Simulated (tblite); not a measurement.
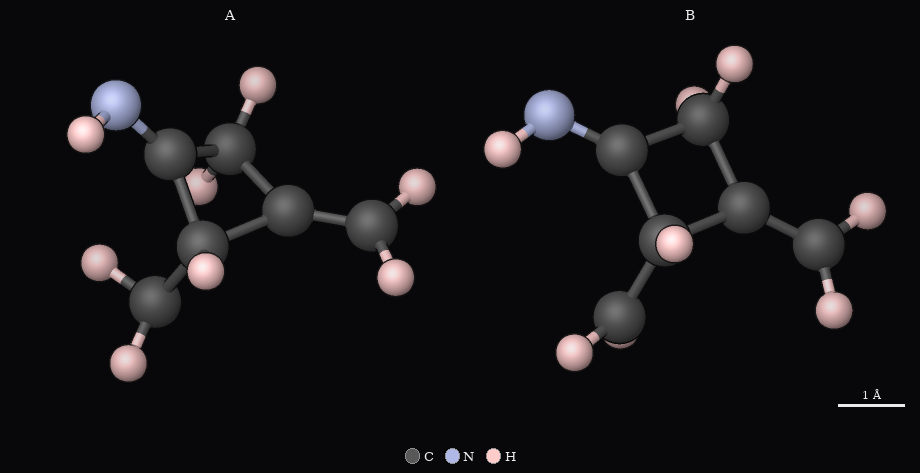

Two geometries of C6H8N (multiplicity 2), drawn at one scale. One is the start of a relaxation, the other its converged end. Style: ball-and-stick. Shown at a tilt.

The calculation used tblite 0.8.0, GFN2-xTB geometry optimisation, gas phase. 

Q: Which one is relaxed?

A: Structure B is the relaxed one. The energy falls by 112.1 kJ/mol in 101 geometry steps. The largest moves after the best rigid fit, 1.38 Å, are those of H atoms. Largest moves by element: H 1.38 Å, N 0.71 Å, C 0.69 Å. Near-neighbour distances that change, for instance: C–C 1.503 → 1.570 Å, C–C 1.511 → 1.450 Å, C–H 1.116 → 1.073 Å, C–N 1.281 → 1.241 Å. Among the angles between lasting bonds that change: C–C–H 108.4° → 119.6°, H–C–H 107.8° → 118.3°, C–C–C 84.6° → 93.7°.

Timing: the GFN2-xTB geometry optimisation behind this (15 atoms in its input) needed 0.51 s (wall time) on one thread of Arm Neoverse V1, with a peak memory of 0.24 GiB. The host was shared with other jobs, which can slow a run.
